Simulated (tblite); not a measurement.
# GFN2-xTB run of CH6BNS (SMILES BNCS)

Aim: the vertical ionisation energy of CH6BNS at GFN2-xTB, from 2 runs. Input form: an ASE script.

The results are computed with tblite 0.8.0.

31 further runs of the same task are left out: 31 set aside as unsound or not needed.

**1. Starting point**

CH6BNS has 10 atoms, charge 0, and is taken as a singlet. As SMILES, `BNCS`. The coordinates come from a GFN2-xTB relaxation. This is one conformer, not always the lowest.

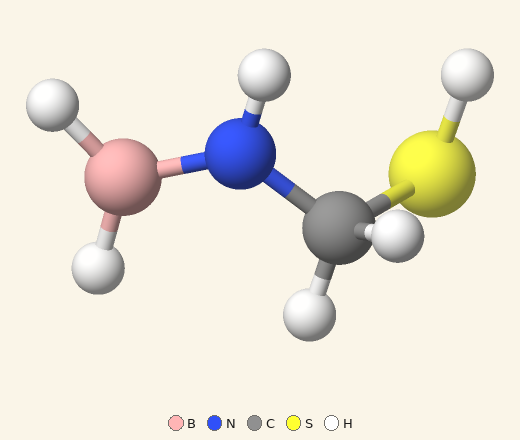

Viewed from a chosen angle; boron pink, nitrogen blue, carbon grey, sulfur yellow, hydrogen white.

**2. Energy and forces at GFN2-xTB**

molecule.xyz

```xyz
10

B     -1.394330     0.957990     0.036070
N     -0.126860     0.484780     0.326440
C      0.348510    -0.844770     0.169220
S      1.512420    -1.037630    -1.258970
H     -2.205080     0.206140    -0.344830
H     -1.613580     2.094230     0.201440
H      0.596160     1.118430     0.640070
H     -0.476920    -1.515860    -0.064060
H      0.884800    -1.200990     1.053470
H      2.474880    -0.262320    -0.758840
```

script.py

```python
import json
import numpy as np
from ase.io import read
from tblite.ase import TBLite
from ase.units import kJ, mol as mol_
from ase.units import Debye

system = read("molecule.xyz")
start = system.get_positions()

system.calc = TBLite(
    method="GFN2-xTB",
    charge=0,
    accuracy=0.1,
    spin_polarization=1.0,
    verbosity=0,
)
print(f"Potential energy: {system.get_potential_energy() / (kJ / mol_):.6f} kJ/mol")
print(f"Dipole: {np.linalg.norm(system.get_dipole_moment()) / Debye:.4f} D")
print("Charges:", np.round(system.get_charges(), 4))
print("Forces (eV/angstrom):")
for a, F in zip(system, system.get_forces()):
    print(f"{a.symbol:<2} {F[0]:11.6f} {F[1]:11.6f} {F[2]:11.6f}")
json.dump(dict(energy=system.get_potential_energy(), forces=system.get_forces().tolist(), dipole=system.get_dipole_moment().tolist(), charges=system.get_charges().tolist(),
               symbols=system.get_chemical_symbols(), start=start.tolist(), final=system.positions.tolist()), open("results.json", "w"))
```

Command:

```bash
$ python script.py
```

Log:

```text
Potential energy: -33141.592219 kJ/mol
Dipole: 2.7911 D
Charges: [ 0.2313 -0.2178  0.0604 -0.2915 -0.1039 -0.1067  0.1588  0.0678  0.0452
  0.1564]
Forces (eV/angstrom):
B    -0.021583    0.001344   -0.002557
N     0.019485   -0.003815    0.004771
C     0.007643   -0.011760    0.001508
S    -0.008223   -0.004126   -0.000608
H     0.000189   -0.000873   -0.001798
H     0.000938    0.002368    0.000095
H     0.000975    0.006029    0.002625
H     0.003102    0.005160   -0.001208
H    -0.006027    0.003768   -0.004559
H     0.003502    0.001905    0.001732
```

Wall time 1.6 s (1 thread of Intel Xeon at 2.50GHz (Skylake/Cascade Lake), shared host).

**3. The doublet cation, same level**

input.xyz

```xyz
10

B     -1.394330     0.957990     0.036070
N     -0.126860     0.484780     0.326440
C      0.348510    -0.844770     0.169220
S      1.512420    -1.037630    -1.258970
H     -2.205080     0.206140    -0.344830
H     -1.613580     2.094230     0.201440
H      0.596160     1.118430     0.640070
H     -0.476920    -1.515860    -0.064060
H      0.884800    -1.200990     1.053470
H      2.474880    -0.262320    -0.758840
```

xtb_job.py

```python
import json
import numpy as np
from ase.io import read
from tblite.ase import TBLite
from ase.units import kcal, mol as mol_
from ase.units import Debye

system = read("input.xyz")
start = system.get_positions()

system.calc = TBLite(
    method="GFN2-xTB",
    charge=1,
    multiplicity=2,
    accuracy=0.1,
    spin_polarization=1.0,
)
print(f"E: {system.get_potential_energy() / (kcal / mol_):.6f} kcal/mol")
print(f"Dipole: {np.linalg.norm(system.get_dipole_moment()) / Debye:.4f} D")
for a, q in zip(system, system.get_charges()):
    print(f"{a.symbol}{a.index + 1} {q:+.4f}")
print("Forces (eV/angstrom):")
for a, F in zip(system, system.get_forces()):
    print(f"{a.symbol:<2} {F[0]:11.6f} {F[1]:11.6f} {F[2]:11.6f}")
json.dump(dict(energy=system.get_potential_energy(), forces=system.get_forces().tolist(), dipole=system.get_dipole_moment().tolist(), charges=system.get_charges().tolist(),
               symbols=system.get_chemical_symbols(), start=start.tolist(), final=system.positions.tolist()), open("results.json", "w"))
```

Command:

```bash
$ python xtb_job.py
```

Log:

```text
------------------------------------------------------------
  cycle        total energy    energy error   density error
------------------------------------------------------------
      1     -12.02039697213  -1.2148089E+01   2.5431474E-01
      2     -12.02017861925   2.1835288E-04   1.5714909E-01
      3     -12.03667732444  -1.6498705E-02   1.4826275E-01
      4     -12.10172491566  -6.5047591E-02   5.5096453E-02
      5     -12.10002961671   1.6952990E-03   9.2764200E-02
      6     -12.10312533980  -3.0957231E-03   8.5465810E-02
      7     -12.05039778438   5.2727555E-02   1.4268714E-01
      8     -12.06755505504  -1.7157271E-02   1.2220858E-01
      9     -12.12470972713  -5.7154672E-02   3.8233776E-02
     10     -12.12904180653  -4.3320794E-03   1.1648438E-02
     11     -12.12861367805   4.2812848E-04   1.5610857E-02
     12     -12.12917903308  -5.6535503E-04   9.7186268E-03
     13     -12.12953777387  -3.5874080E-04   6.8944832E-04
     14     -12.12953868194  -9.0807213E-07   1.6887197E-04
     15     -12.12953815191   5.3003028E-07   3.7987942E-04
     16     -12.12953872407  -5.7215848E-07   1.6569187E-05
     17     -12.12953865709   6.6979684E-08   1.3332480E-04
     18     -12.12953871313  -5.6037262E-08   5.5761007E-05
     19     -12.12953872391  -1.0782635E-08   1.5640566E-05
     20     -12.12953872457  -6.6032690E-10   7.6052605E-06
     21     -12.12953872480  -2.2222935E-10   8.8225321E-07
------------------------------------------------------------

 total:                                   0.023 sec
E: -7611.400464 kcal/mol
Dipole: 2.9942 D
B1 +0.2197
N2 -0.1735
C3 -0.0035
S4 +0.1990
H5 +0.0349
H6 +0.0712
H7 +0.2034
H8 +0.1235
H9 +0.1259
H10 +0.1995
Forces (eV/angstrom):
B     0.741863   -0.611672    0.165297
N    -0.335579    0.665446   -0.177684
C    -0.049152   -0.345414   -0.139153
S    -0.213953   -0.206233   -0.024179
H    -0.203561    0.216639   -0.039401
H    -0.183583    0.038874   -0.021353
H     0.040860    0.096333    0.137911
H    -0.062782   -0.088155    0.035713
H     0.005074    0.014657   -0.000007
H     0.260814    0.219525    0.062856
```

Run time: 1.7 s. Hardware: 1 thread of Intel Xeon at 2.50GHz (Skylake/Cascade Lake), shared host.

**4. What came out**

At GFN2-xTB:

| quantity | value |
| --- | --- |
| singlet CH6BNS: total energy | -12.62297 Eh |
| singlet CH6BNS: dipole moment | 2.79 D |
| singlet CH6BNS: largest force on an atom | 0.022 eV/Å |
| doublet cation: total energy | -12.12954 Eh |
| doublet cation: largest force on an atom | 0.976 eV/Å |
| vertical ionisation energy (to the doublet cation) | 13.427 eV |

What this shows: Removing an electron at fixed nuclei costs 13.43 eV (310 kcal/mol). No empirical shift is applied, and without it xTB methods put this difference several eV too high. Mulliken charges (singlet CH6BNS) run from -0.29 on S4 to +0.23 on B1.
